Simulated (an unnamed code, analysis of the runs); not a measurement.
# Scatterers in a linear Ag chain, part 3 of 5

Which defect blocks the current most, and in which spin?

unnamed code; DFT PBEsol, plane waves, PAW; relaxation of a chain's period (the session's first sound run).

So far. Step 3 (Bands of the perfect wire): At the computed energy nearest the Fermi level there are 1 channel a spin, and the thermal average gives 1.000 G₀. Step 4 (Relaxation of the scattering region, 12 atoms, spin …): The largest force component on a free atom ends at 0.004 eV/Å, under the limit of 0.03. K ends nearest to Ag at 3.12 Å and Ag at 3.12 Å.

## 5. Transmission between the leads, 12 atoms, spin none, defect one Ag replaced by K

This step: DFT PBEsol, plane waves, PAW; transmission of a junction in a chain (unnamed code).

The cell is now read as a scatterer between two semi-infinite leads, named by two sites one period apart. The scattering states in its self-consistent potential are matched to the leads' states at each energy. One point across is taken, as for a wire in vacuum.

File input.yaml:

```yaml
crystal:
  lattice:
    - [7.5, 0.0, 0.0]
    - [0.0, 7.5, 0.0]
    - [0.0, 0.0, 32.1937076455]
  atoms:
    - { symbol: Ag, position: [0.5, 0.5, 0.0] }
    - { symbol: Ag, position: [0.5, 0.5, 0.080630942] }
    - { symbol: Ag, position: [0.5, 0.5, 0.161261884] }
    - { symbol: Ag, position: [0.5, 0.5, 0.241892826] }
    - { symbol: Ag, position: [0.5, 0.5, 0.3228069074] }
    - { symbol: Ag, position: [0.5, 0.5, 0.4032070757] }
    - { symbol: K, position: [0.5, 0.5, 0.5] }
    - { symbol: Ag, position: [0.5, 0.5, 0.5967929243] }
    - { symbol: Ag, position: [0.5, 0.5, 0.6771930926] }
    - { symbol: Ag, position: [0.5, 0.5, 0.758107174] }
    - { symbol: Ag, position: [0.5, 0.5, 0.838738116] }
    - { symbol: Ag, position: [0.5, 0.5, 0.919369058] }
kpoints:
  mp_grid: { grid: [1, 1, 4] }
scf:
  occupations: { method: fermi_dirac, width: 0.05 }
hamiltonian:
  xc: pbesol
output:
  transmission:
    e_range: [-2, 2]
    de: 0.035
    kmesh: [1, 1]
    reduced_basis: true
    leads: [[11, 0]]
  dos: { projected: true, e_range: [-4, 3] }
  write_potential: true
  write_density: true
  volumetric_format: npy
  elf: true
```

Started as:

```console
dft run input.yaml --threads 4 --pin off --max-ram 8192MiB --backend cpu --events-out ev --progress --plain --runs-dir out
```

Numbers of over 12 decimals in the logs are rounded to 6 here.

Log:

```text
[...]
Crystal: 12 atoms, lattice volume = 1810.896 Å³
Basis set: ecut = 420 eV, 35491 PW (Γ)
Bands: 131, of which v1, the nominal top of the filled ones, is band 109 counted from 1 (108 counted from 0)
Symmetry: 16 space group operations
[...]
k-points: 3 of 4
[...]
SCF iter   1: F=—  HF=-84241.899847 eV  |F-HF|=—  |Δ(HF+E_count)|=         —  Δρ=1.87e-3  dr2=1.78e-1  ethr=1.77e-3  ⟨swp⟩=7.0  Hψ=1644  notcnv=0  defer=15
[...]
SCF iter   9: F=-84241.886160 eV  HF=-84241.886160 eV  |F-HF|=1.02e-8  |Δ(HF+E_count)|=   2.10e-8  Δρ=4.76e-7  dr2=3.27e-9  ethr=4.59e-11  ⟨swp⟩=14.7  Hψ=1646  notcnv=0
SCF 1 converged in 9 iterations: F = -84241.886160 eV  dr2 = 3.27e-9
[...]
transmission: 41 of 246 steps passed
transmission: 82 of 246 steps passed
[...]
transmission: 246 of 246 steps passed
WARN: The output density's exchange-correlation potential varies sharply where the density is thin. Do not read a vacuum level from v_tot or v_xc, or from such a field of the output density. On a cell that repeats whose density bears no net charge and no dipole along the vacuum's axis use v_es (v_loc + v_h of the components); under efield.dipole_correction with no amplitude use v_es + v_field, which holds any externa [...]
SCF converged after 9 iterations
Free energy (F): -84241.886160 eV
[...]
Internal energy: -84241.864467 eV  (E = F + TS)
E sigma→0 (E₀):  -84241.875314 eV
Entropy (-TS):   -0.021694 eV (-1.808 meV/atom)
Fermi energy:    -2.365614 eV
[...]
--- Band table (eV) ---
  k-point 0: bands = [... 105 lower, -3.4228, -3.1881, -2.9808, -2.4946, -2.2448, -1.4062, -1.0858, 0.1314, ... 18 higher]
  k-point 1: bands = [... 105 lower, -3.4075, -3.2165, -2.9397, -2.5718, -2.1436, -1.5604, -0.8955, -0.1982, ... 18 higher]
  k-point 2: bands = [... 105 lower, -3.3905, -3.2431, -2.8949, -2.6379, -2.0378, -1.6941, -0.6591, -0.4596, ... 18 higher]
--- Transmission ---
  basis      : 497 plane waves across, 41 finite elements along
  points     : 1, standing for a mesh of 1 x 1
[...]
crystal 0  : Ag1, at the sites [11, 0], period 2.5958 Å, over 28.55 Å; its Hamiltonian steps by up to 94.9 meV: too much for a lead, lay more layers or, if its atoms are ordered, name the step of that order
[...]
filled         : 30.2 meV over the level at which it is neutral
    channels       : 1.000000e0 a spin
[...]
junction   : crystal 0 to crystal 0, 0.60 to 30.20 Å
    transmission   : 3.753821e-1 a spin
    error estimate : 4.249067e-5 a spin from the reduction of the transverse basis, at the most 9.237919e-5 at -0.775000 eV
    conductance    : 5.1480e13 S/m² at 300 K (5.1470e13 on every other energy)
    error estimate : 0.0 % from the energy spacing and 0.0 % from band edges of the leads and from resonances (wavevectors taken as independent; lower de), 0.0 % from the reduction of the transverse basis, 5.3 % from the steps of its leads' Hamiltonians or their offsets (lay more layers), 1.0 % from the distance to neutral
    resistance     : 1.2165e-2 Ω µm² beyond half of each lead's own
```

The job ended after 25 s (4 threads of Intel Xeon 6975P-C (Granite Rapids), shared host; peak memory 3.2 GiB).

This step gave:

- energy at zero smearing: -84241.8753 eV
- transmission at the energy nearest the Fermi level, one spin: 0.3754
- step of the lead's Hamiltonian: 94.9 meV
- conductance of the junction: 0.3737 G₀

The transmission, one spin by energy, zero at the Fermi level:

```csv
energy (eV),"transmission, one spin"
-2.0000,8.3e-4
-1.7550,8.7e-5
-1.5100,0
-1.2650,0
-0.9850,0.106
-0.7400,0.145
-0.4950,0.163
-0.2500,0.285
-0.0050,0.375
0.2400,0.364
0.4850,0.355
0.7650,0.399
1.0100,0.481
1.2550,0.582
1.5000,0.686
1.7450,0.787
```

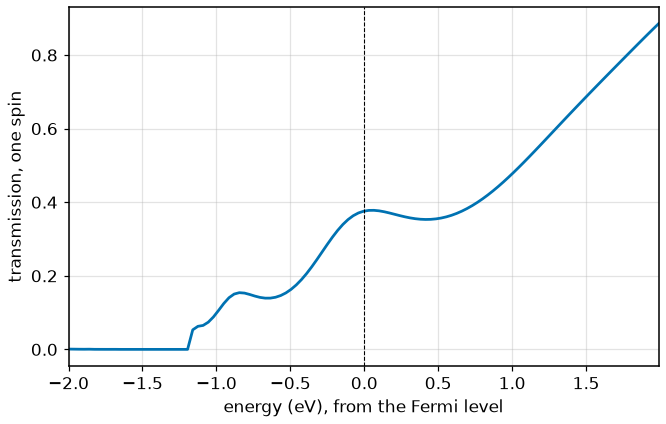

Transmission, one spin against energy.

The open channels of the lead, one spin by energy, zero at the Fermi level:

| energy (eV) | open channels of the lead, one spin |
| --- | --- |
| -2.000 | 3 |
| -1.790 | 1 |
| -1.615 | 0 |
| -1.405 | 0 |
| -1.195 | 0 |
| -0.985 | 1 |
| -0.810 | 1 |
| -0.600 | 1 |
| -0.390 | 1 |
| -0.215 | 1 |
| -0.005 | 1 |
| 0.205 | 1 |
| 0.415 | 1 |
| 0.590 | 1 |
| 0.800 | 1 |
| 1.010 | 1 |
| 1.185 | 1 |
| 1.395 | 1 |
| 1.605 | 1 |
| 1.815 | 1 |

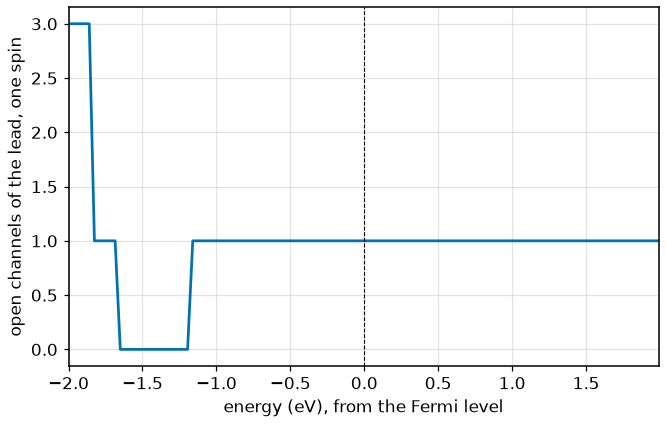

Open channels of the lead, one spin against energy.

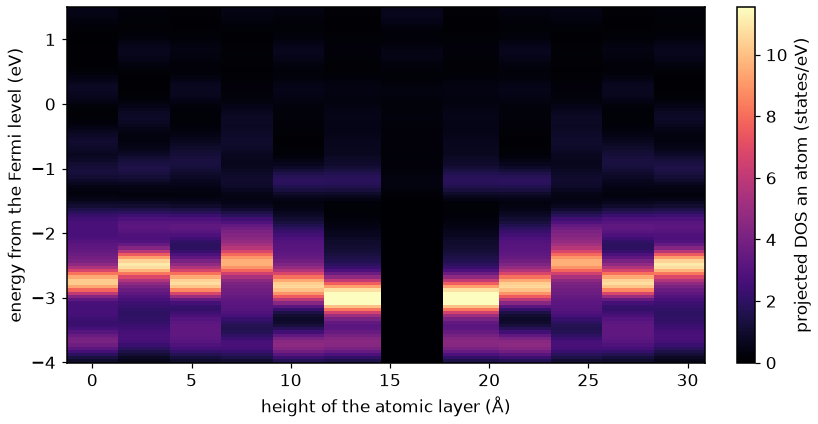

Projected DOS an atom over height of the atomic layer and energy from the Fermi level. Layers: Ag Ag Ag Ag Ag Ag K Ag Ag Ag Ag Ag (hydrogen named only where alone); broadened by a Gaussian of 0.15 eV, since few k-points sample the long cell.

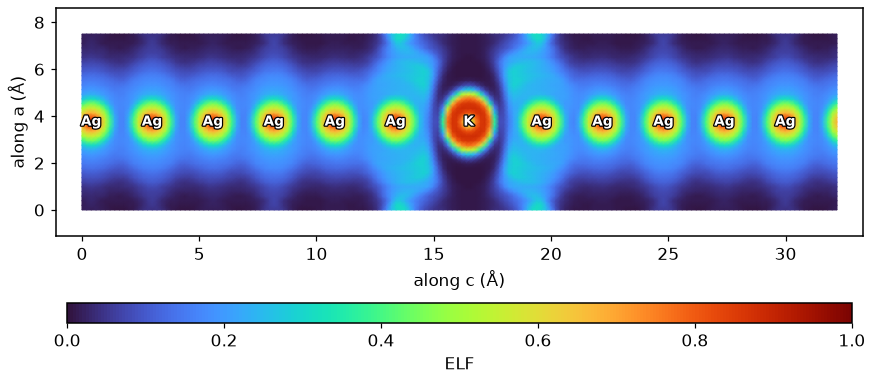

ELF in the ca plane at fractional y = 0.500, with atoms of Ag and K within 0.2 Å of it. It is the smooth field of the valence electrons, not physical close to the nuclei.

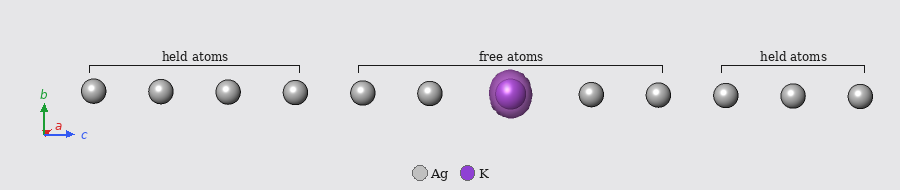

Surface of ELF = 0.8.

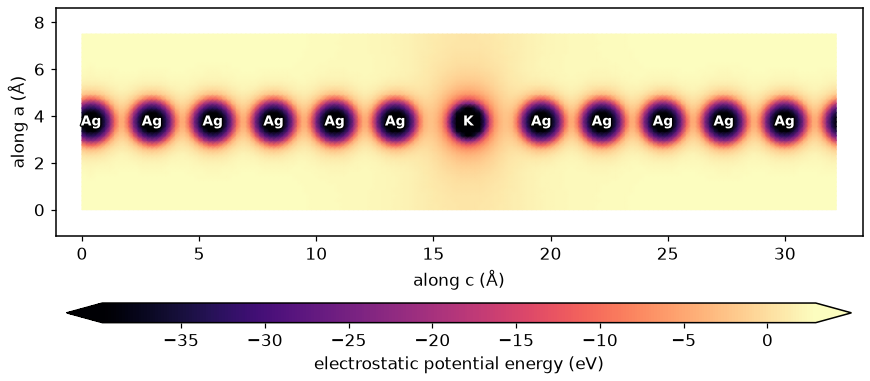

Electrostatic potential energy in the ca plane at fractional y = 0.500, with atoms of Ag and K within 0.2 Å of it. With pseudopotentials it is smooth inside the atoms' cores, unlike the true potential.

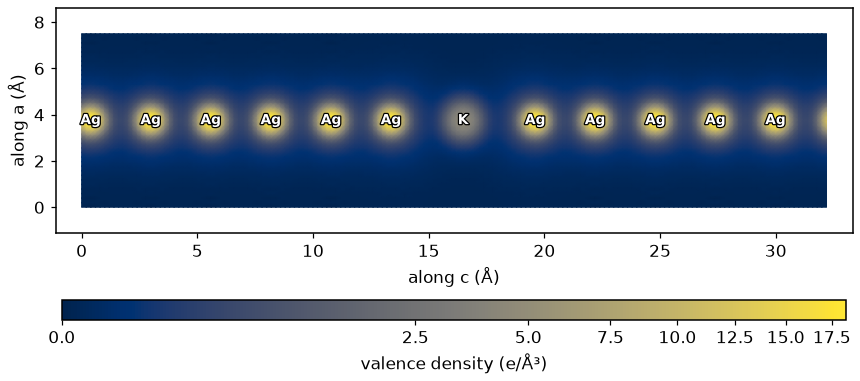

Valence density in the ca plane at fractional y = 0.500, with atoms of Ag and K within 0.2 Å of it. It is the smooth field of the valence electrons, not physical close to the nuclei. The colour scale is stretched toward low values.

By hand: the program gives 5.1480 × 10^13 S/m² over the cell's cross-section of 56.25 Å² = 5.625 × 10^-19 m², so one cell conducts 2.896 × 10^-5 S. Divided by G0 = 2e²/h = 7.748 × 10^-5 S this is 0.374 G0, a resistance of 34.5 kΩ.

The conductance is 0.374 G₀, with 1 channel a spin open in the lead. The lead's Hamiltonian steps by 94.9 meV, which the program calls too much for a lead. The largest term of the program's error estimate is 5 %.

## 6. Conductance and thermopower from T(E), 12 atoms

This step: Landauer integrals over the computed T(E), interpolated linearly between its energies (analysis of the runs above).

Conductance and thermopower are moments of T(E) over the thermal window; sliding the window along E stands for a gate that leaves T(E) rigid.

This step gave:

```yaml
conductance_at_300_k_interpolated_from_t_e: 0.3735 G₀
thermopower_at_300_k: -1.989 μV/K
lorenz_number_over_l0: 0.9820
```

T(E) held rigid; rough near sharp steps of T(E). Table of conductance at 300 K by shift of the leads' level:

```
shift of the leads' level (eV)  conductance at 300 K (G₀)
                          -1.2                     0.0172
                          -1.0                     0.0997
                          -0.8                      0.150
                          -0.6                      0.144
                          -0.4                      0.203
                          -0.2                      0.311
                           0.0                      0.374
                           0.2                      0.368
                           0.4                      0.354
                           0.6                      0.367
                           0.8                      0.410
                           1.0                      0.477
                           1.2                      0.559
                           1.4                      0.644
                           1.6                      0.727
```

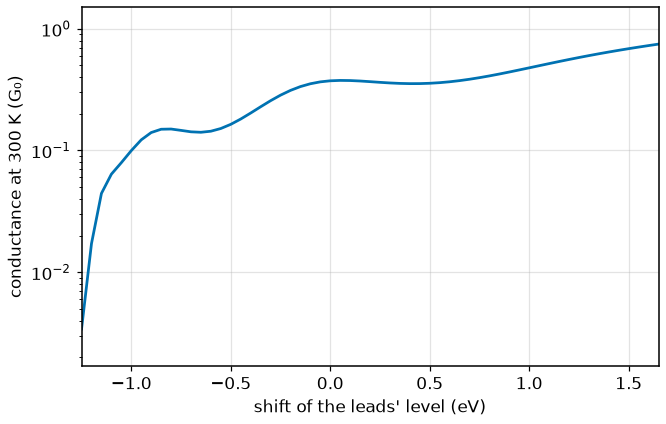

Conductance at 300 K, plotted against shift of the leads' level.

T(E) held rigid; rough near sharp steps of T(E). Table of thermopower at 300 K by shift of the leads' level:

```csv
shift of the leads' level (eV),thermopower at 300 K (μV/K)
-1.2,-180
-1.0,-31.7
-0.8,1.60
-0.6,-5.31
-0.4,-17.0
-0.2,-11.8
0.0,-1.99
0.2,1.84
0.4,0.265
0.6,-2.83
0.8,-5.07
1.0,-5.86
1.2,-5.55
1.4,-4.80
1.6,-4.14
```

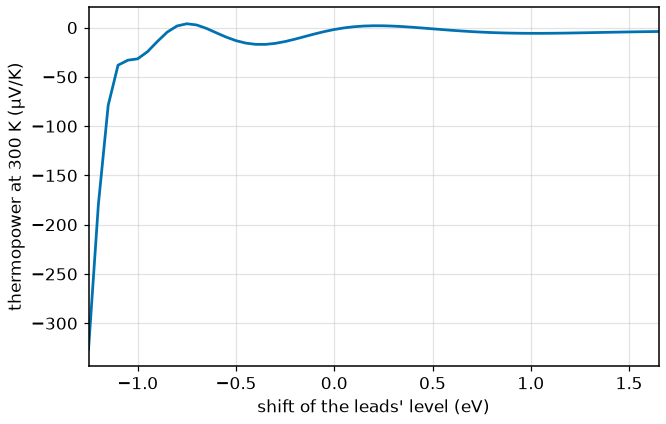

Thermopower at 300 K against shift of the leads' level.

The two levels move by half the bias each and T(E) is held rigid. The current from the zero-bias T(E) by bias:

```csv
bias (V),current from the zero-bias T(E) (μA)
0.000,0
0.100,2.89
0.200,5.74
0.300,8.52
0.400,11.2
0.500,13.8
0.600,16.2
0.700,18.5
0.800,20.8
0.900,22.9
1.000,24.9
1.100,26.9
1.200,28.9
1.300,30.9
1.400,32.9
1.500,35.0
1.600,37.1
1.700,39.3
1.800,41.5
1.900,43.8
2.000,46.0
```

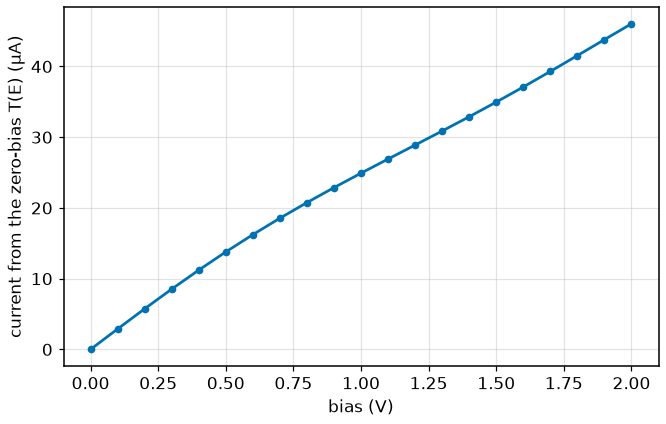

Current from the zero-bias T(E), plotted against bias.

By hand, Mott's formula: S = −(π²k²T/3e) d ln T/dE, and π²k²T/3e = 7.33 μV/K × eV at 300 K. The computed T is 0.363 at -0.075 eV and 0.378 at +0.065 eV, so d ln T/dE ≈ 0.284 per eV and S ≈ -2.08 μV/K, against -1.99 from the integrals.

The thermopower is -1.99 μV/K. The Lorenz ratio is 0.98, where the Wiedemann-Franz law gives 1. Moving the level by up to 0.1 eV either way gives -6.5 to 0.82 μV/K.

(Continued in part 4 of 5.)

[Logs are printed without paths, hosts, clocks, repeated set-up lines and the standing remarks that a program may print on its own settings, such as how far it seeks lower states.]

[Hosts, paths, dates, database ids (printed as entryN), source tags and the programs' standing remarks are cut or masked in the printed files.]
